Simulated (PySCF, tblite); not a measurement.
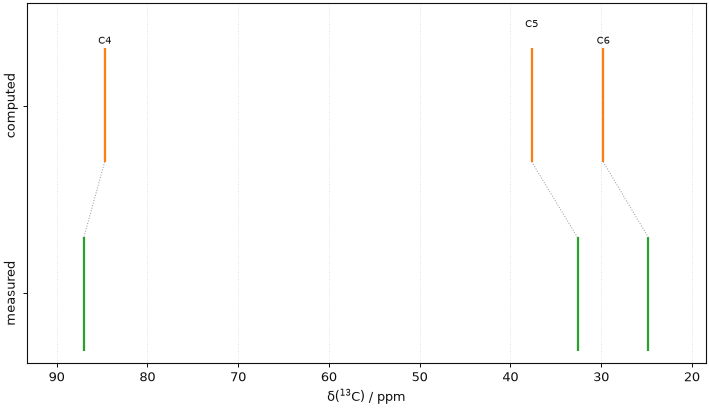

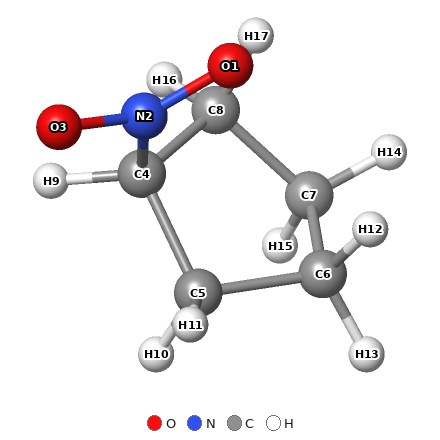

¹³C shifts of C₅H₉NO₂, SMILES O=[N+]([O-])C1CCCC1 against TMS: GIAO PBE0/pcSseg-1 (PySCF) for one gas-phase conformer (GFN2-xTB, like atoms averaged; labels name one atom of each set) above, published measurements (solution) below; dotted lines join the same nuclei. Only nuclei with a measured value are shown, one named for each set of like atoms.

How well does the calculation match?

Mean error 2.6 ppm, mean absolute error 4.1 ppm; the largest is 5.1 ppm, for C5.

Give the values.

| nucleus | computed | measured |
| --- | --- | --- |
| C4 | 84.7 | 87.0 |
| C5 | 37.7 | 32.6 |
| C6 | 29.8 | 24.8 |

Caveats: the tight-binding geometry is rougher than a DFT one and adds to the error.

Run time: one of the runs behind this, the PBE0/pcSseg-1 NMR shielding run (17 atoms in its input), took 29 s of wall time on one thread (processor not recorded).
